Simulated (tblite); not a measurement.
# Run report: C3H7ClSi2, geometry relaxation

System: C3H7ClSi2.
Method: GFN2-xTB geometry optimisation, gas phase (tblite 0.8.0).

It belongs to a series of runs on one base structure; here: H on C replaced by Cl.

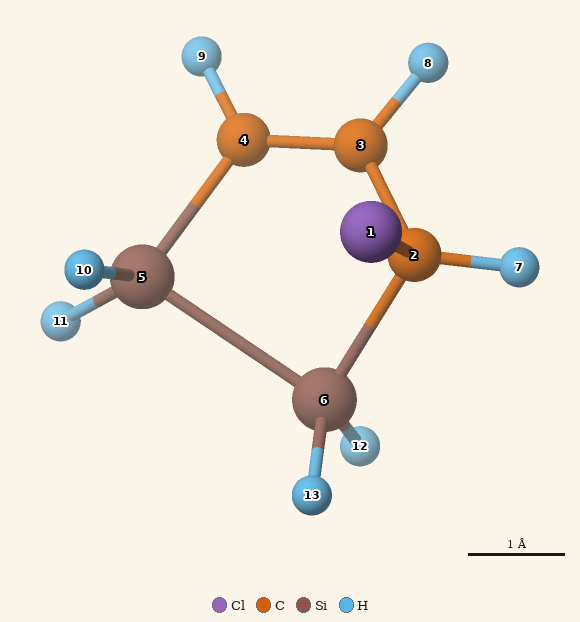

*The starting structure (ball-and-stick view, seen at a tilt; atoms are numbered from 1 in the order of the input).*

**The input**
```
{"job": {"kind": "relax", "xc": "GFN2-xTB", "basis": "xTB"}, "charge": 0, "multiplicity": 1}
Cl    -0.944200     0.641200     2.079500
C     -1.258000     0.359100     0.335700
C     -0.918100    -1.042000     0.094900
C      0.278100    -1.448400    -0.103700
Si     1.591500    -0.167900    -0.018000
Si     0.001100     1.391800    -0.563200
H     -2.293300     0.639200     0.062700
H     -1.776500    -1.792800     0.060300
H      0.548600    -2.516900    -0.286100
H      2.106300     0.097300     1.297700
H      2.568800    -0.268600    -1.098200
H     -0.200900     1.462100    -1.990600
H      0.292200     2.646400     0.111100
```

The first line tells a small driver script what to run in tblite; the rest is the geometry in Å.

Run on 1 CPU thread, shared host.

Launched with:
```bash
OMP_NUM_THREADS=1 python <driver script> task.json out
```

**Output**
```
step      E/eV     max force
  0    -487.74371    4.530
  1    -487.93338    3.077
  2    -488.05873    0.644
  3    -488.10738    0.672
  4    -488.15714    0.949
  5    -488.20348    0.533
  6    -488.22936    0.425
  7    -488.25691    0.355
  8    -488.28030    0.448
  9    -488.30102    0.443
 10    -488.31872    0.375
 11    -488.33252    0.259
 12    -488.33958    0.216
 13    -488.34242    0.132
 14    -488.34421    0.120
 15    -488.34615    0.156
 16    -488.34828    0.166
 17    -488.35016    0.103
 18    -488.35142    0.099
 19    -488.35237    0.098
 20    -488.35341    0.126
 21    -488.35464    0.106
 22    -488.35580    0.092
 23    -488.35670    0.087
 24    -488.35752    0.076
 25    -488.35862    0.116
 26    -488.36012    0.133
 27    -488.36193    0.131
 28    -488.36383    0.166
 29    -488.36584    0.165
 30    -488.36828    0.148
 31    -488.37103    0.154
 32    -488.37339    0.104
 33    -488.37521    0.120
 34    -488.37702    0.130
 35    -488.37917    0.151
 36    -488.38150    0.146
 37    -488.38347    0.117
 38    -488.38494    0.110
 39    -488.38624    0.090
 40    -488.38751    0.123
 41    -488.38867    0.105
 42    -488.38968    0.094
 43    -488.39068    0.097
 44    -488.39180    0.088
 45    -488.39287    0.112
 46    -488.39377    0.094
 47    -488.39466    0.075
 48    -488.39545    0.059
 49    -488.39575    0.046
 50    -488.39635    0.084
 51    -488.39677    0.087
 52    -488.39720    0.056
 53    -488.39750    0.045
 54    -488.39777    0.045
 55    -488.39801    0.061
 56    -488.39823    0.051
 57    -488.39838    0.024
 58    -488.39847    0.026
 59    -488.39855    0.028
 60    -488.39868    0.041
 61    -488.39890    0.048
 62    -488.39919    0.039
 63    -488.39938    0.040
 64    -488.39946    0.022
 65    -488.39952    0.013
 66    -488.39956    0.012
 67    -488.39960    0.012
 68    -488.39965    0.012
 69    -488.39969    0.011
 70    -488.39970    0.007
```

**Trajectory as extended XYZ (Å, eV, eV/Å), 8 of the 71 frames kept, from step=0 to step=70**
```
13
Properties=species:S:1:pos:R:3:forces:R:3 step=0 energy=-487.74371
Cl   -0.9442    0.6412    2.0795   -0.3490   0.2570   0.2060
C    -1.2580    0.3591    0.3357   -1.1640   0.3790  -0.0130
C    -0.9181   -1.0420    0.0949   -4.3420  -1.2880  -0.1140
C     0.2781   -1.4484   -0.1037    3.0660  -2.7110  -0.4480
Si    1.5915   -0.1679   -0.0180    0.7500   1.1020  -0.6900
Si    0.0011    1.3918   -0.5632    1.6420   0.8390  -0.0890
H    -2.2933    0.6392    0.0627    0.2640  -0.4120   0.6430
H    -1.7765   -1.7928    0.0603    0.8280   0.9920   0.1120
H     0.5486   -2.5169   -0.2861   -0.5470   0.8800   0.2450
H     2.1063    0.0973    1.2977    0.4030  -0.2270   0.3900
H     2.5688   -0.2686   -1.0982    0.2640  -0.2890   0.1610
H    -0.2009    1.4621   -1.9906   -0.4050   0.1980  -0.3010
H     0.2922    2.6464    0.1111   -0.4120   0.2790  -0.1010
13
Properties=species:S:1:pos:R:3:forces:R:3 step=10 energy=-488.31872
Cl   -1.0546    0.6880    2.0603    0.0950   0.0490   0.3030
C    -1.2553    0.3664    0.2973   -0.0800  -0.1290   0.0780
C    -0.9422   -1.0686    0.0616    0.0820  -0.0460  -0.0610
C     0.3105   -1.4912   -0.0945    0.0470   0.0510   0.0610
Si    1.6622   -0.1744   -0.0670   -0.0260   0.3510  -0.0980
Si    0.0724    1.4679   -0.5558    0.2880  -0.0660  -0.0120
H    -2.3082    0.5668    0.1458   -0.1630   0.1270  -0.3130
H    -1.7766   -1.7565    0.0451   -0.0760  -0.0450   0.0320
H     0.5064   -2.5435   -0.2255    0.0070  -0.0610  -0.0090
H     2.2470   -0.0317    1.2739    0.0440  -0.1030  -0.0750
H     2.7335   -0.4057   -1.0470   -0.0670  -0.0960   0.0790
H    -0.3194    1.5845   -1.9699   -0.0360   0.0650   0.0630
H     0.1200    2.7984    0.0581   -0.1140  -0.0980  -0.0490
13
Properties=species:S:1:pos:R:3:forces:R:3 step=20 energy=-488.35341
Cl   -1.0844    0.6890    2.0766   -0.0540   0.0170   0.0440
C    -1.2557    0.3641    0.3024   -0.0090   0.0680  -0.0610
C    -0.9397   -1.0708    0.0732   -0.0280   0.0280  -0.0170
C     0.3175   -1.4749   -0.0796    0.1150  -0.0410  -0.0330
Si    1.6721   -0.1541   -0.0790    0.0400   0.0080   0.0360
Si    0.0831    1.4693   -0.5472    0.0130   0.0220  -0.0200
H    -2.2922    0.6008    0.0723   -0.0400  -0.0280  -0.0020
H    -1.7703   -1.7666    0.0648   -0.0170  -0.0030   0.0310
H     0.5280   -2.5248   -0.2168   -0.0030  -0.0410   0.0260
H     2.2991   -0.0819    1.2498   -0.0030   0.0070  -0.0570
H     2.7328   -0.4718   -1.0427   -0.0480  -0.0070  -0.0240
H    -0.3448    1.6224   -1.9501    0.0310  -0.0100   0.0490
H     0.0500    2.7997    0.0586    0.0000  -0.0210   0.0270
13
Properties=species:S:1:pos:R:3:forces:R:3 step=30 energy=-488.36828
Cl   -1.2419    0.7044    2.0584   -0.0290   0.0040   0.0450
C    -1.2654    0.3685    0.2794   -0.0090   0.1030  -0.1060
C    -0.9206   -1.0627    0.0865   -0.0640  -0.0090   0.1040
C     0.3361   -1.4659   -0.0653    0.0400  -0.0490   0.0560
Si    1.6923   -0.1491   -0.1069    0.0400  -0.0670   0.0370
Si    0.1005    1.4834   -0.5024   -0.0160   0.0650  -0.0590
H    -2.2876    0.5777   -0.0316   -0.0280   0.0120   0.0080
H    -1.7468   -1.7594    0.1377   -0.0400  -0.1100  -0.0310
H     0.5387   -2.5229   -0.1531    0.0390  -0.0250  -0.0070
H     2.3834   -0.0876    1.1925    0.0000  -0.0140  -0.1170
H     2.6617   -0.5220   -1.1459    0.0130   0.0680   0.0320
H    -0.2851    1.6450   -1.9168    0.0180   0.0490   0.0600
H     0.0302    2.7911    0.1498    0.0360  -0.0270  -0.0240
13
Properties=species:S:1:pos:R:3:forces:R:3 step=40 energy=-488.38751
Cl   -1.5118    0.7457    1.9993    0.0260  -0.0180   0.0130
C    -1.2977    0.3608    0.2407    0.0460   0.0530  -0.1010
C    -0.9163   -1.0771    0.1407   -0.0150   0.0240   0.0510
C     0.3467   -1.4749    0.0097   -0.0140  -0.0020  -0.0100
Si    1.7020   -0.1676   -0.1553    0.0200   0.0100   0.0240
Si    0.1189    1.4898   -0.4417   -0.0300   0.0570  -0.0450
H    -2.2815    0.5486   -0.1919    0.0290  -0.0670  -0.0200
H    -1.7260   -1.7926    0.2349   -0.0110  -0.0070  -0.0020
H     0.5644   -2.5334   -0.0260   -0.0140   0.0070   0.0310
H     2.5496   -0.1104    1.0404   -0.0050  -0.0280   0.0170
H     2.5748   -0.5156   -1.2836   -0.0070   0.0130  -0.0090
H    -0.1911    1.7606   -1.8568   -0.0520   0.0200   0.0550
H     0.0637    2.7666    0.2719    0.0260  -0.0620  -0.0040
13
Properties=species:S:1:pos:R:3:forces:R:3 step=50 energy=-488.39635
Cl   -1.6412    0.7632    1.9298   -0.0100   0.0150  -0.0180
C    -1.3043    0.3578    0.1939    0.0280  -0.0140  -0.0170
C    -0.9054   -1.0782    0.1684    0.0050  -0.0040   0.0220
C     0.3593   -1.4760    0.0576   -0.0290  -0.0020  -0.0180
Si    1.7107   -0.1759   -0.1742   -0.0550   0.0530  -0.0340
Si    0.1298    1.4971   -0.4275    0.0050   0.0000   0.0020
H    -2.2599    0.5030   -0.3123    0.0180   0.0090   0.0210
H    -1.7118   -1.7912    0.3068    0.0100  -0.0100  -0.0110
H     0.5762   -2.5346    0.0820    0.0160  -0.0020   0.0190
H     2.6294   -0.1544    0.9694   -0.0250   0.0040   0.0090
H     2.5080   -0.4987   -1.3632    0.0260  -0.0240  -0.0130
H    -0.2070    1.8631   -1.8138    0.0020  -0.0020   0.0420
H     0.1120    2.7254    0.3655    0.0100  -0.0220  -0.0050
13
Properties=species:S:1:pos:R:3:forces:R:3 step=60 energy=-488.39868
Cl   -1.7303    0.7843    1.8839   -0.0050  -0.0050  -0.0160
C    -1.3061    0.3525    0.1735    0.0140  -0.0130   0.0050
C    -0.8986   -1.0815    0.1883    0.0140  -0.0070   0.0100
C     0.3664   -1.4761    0.0759    0.0000   0.0040   0.0120
Si    1.7098   -0.1790   -0.2067   -0.0280   0.0250  -0.0160
Si    0.1348    1.5017   -0.4113    0.0170  -0.0110   0.0050
H    -2.2378    0.4826   -0.3774   -0.0210   0.0030   0.0000
H    -1.6983   -1.7969    0.3514   -0.0040   0.0120   0.0120
H     0.5953   -2.5300    0.1457   -0.0110  -0.0110  -0.0240
H     2.6477   -0.1658    0.9203    0.0100   0.0160   0.0130
H     2.4803   -0.5129   -1.4111    0.0110  -0.0150   0.0010
H    -0.2078    1.9227   -1.7772    0.0000   0.0090  -0.0050
H     0.1403    2.6989    0.4269    0.0030  -0.0080   0.0020
13
Properties=species:S:1:pos:R:3:forces:R:3 step=70 energy=-488.39970
Cl   -1.7839    0.7958    1.8558    0.0000   0.0040  -0.0030
C    -1.3073    0.3490    0.1642   -0.0030   0.0010   0.0040
C    -0.8934   -1.0825    0.2048   -0.0010   0.0000   0.0000
C     0.3703   -1.4776    0.0827   -0.0010  -0.0010  -0.0010
Si    1.7091   -0.1814   -0.2257   -0.0010  -0.0010   0.0000
Si    0.1376    1.5026   -0.4059    0.0010   0.0000   0.0000
H    -2.2263    0.4649   -0.4121   -0.0020   0.0010  -0.0010
H    -1.6911   -1.7943    0.3913   -0.0010  -0.0010  -0.0020
H     0.5978   -2.5318    0.1558    0.0020   0.0000   0.0000
H     2.6575   -0.1477    0.8934    0.0030   0.0010   0.0050
H     2.4730   -0.5369   -1.4279    0.0030   0.0000  -0.0060
H    -0.2057    1.9638   -1.7587   -0.0030  -0.0020   0.0050
H     0.1580    2.6765    0.4645    0.0010  -0.0020  -0.0020
```

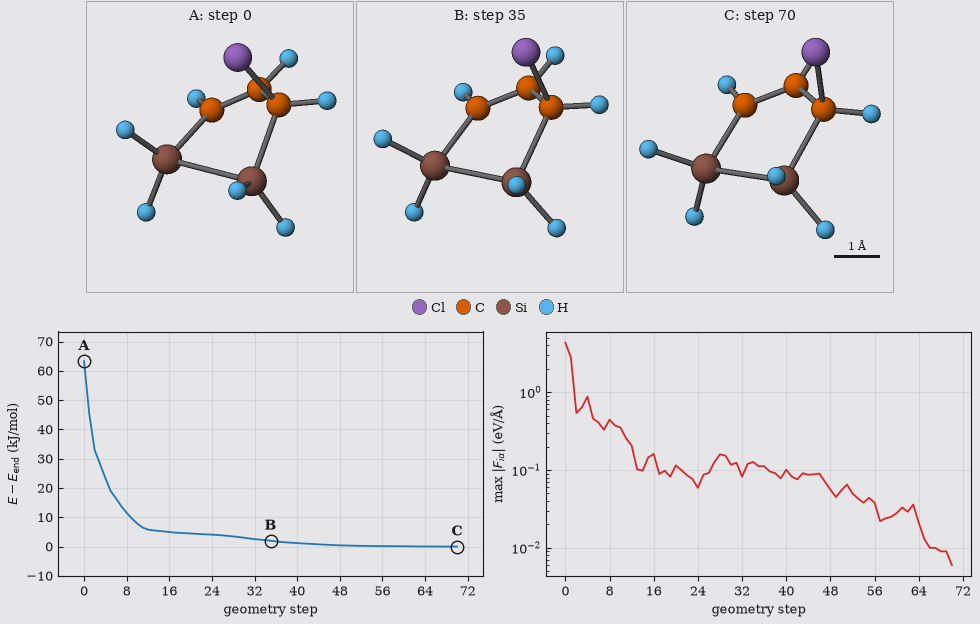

*Frames of the relaxation (ball-and-stick view, seen at a tilt) above the curves, on which the letters mark them (steps are counted from 0).*

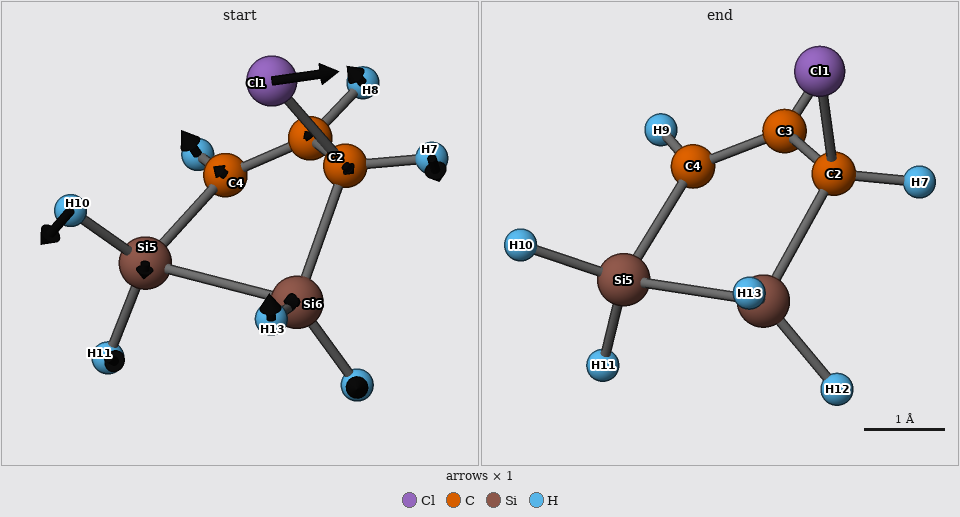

*Before (left) and after (right) the relaxation, at one scale (ball-and-stick view, seen at a tilt). The black arrows give the displacements, at true length.*

The largest move after the best rigid fit is that of Cl1, 0.87 Å. Largest moves by element: Cl 0.87 Å, H 0.74 Å, Si 0.25 Å, C 0.20 Å. Among the contacts that change: C2–Si6 1.860 → 1.935 Å, C3–H8 1.141 → 1.085 Å, C4–Si5 1.836 → 1.889 Å, C3–C4 1.279 → 1.330 Å. Among the angles that change: Si5–Si6–H13 109.7° → 122.0°, H10–Si5–H11 116.8° → 107.1°, H12–Si6–H13 116.4° → 107.4°. After 70 geometry steps the energy has fallen by 63.3 kJ/mol. The largest force component goes from 4.3 to 0.006 eV/Å. (Atoms are counted from 1 in the order of the input.)

**Summary**

```json
{"quantity": "outcome", "value": "converged"}
{"quantity": "total energy", "value": "−488.3997 eV"}
{"quantity": "wall time", "value": "0.54 s"}
{"quantity": "peak memory", "value": "0.18 GiB"}
```

Hardware: one thread of Arm Neoverse V1. The machine was shared with other jobs.
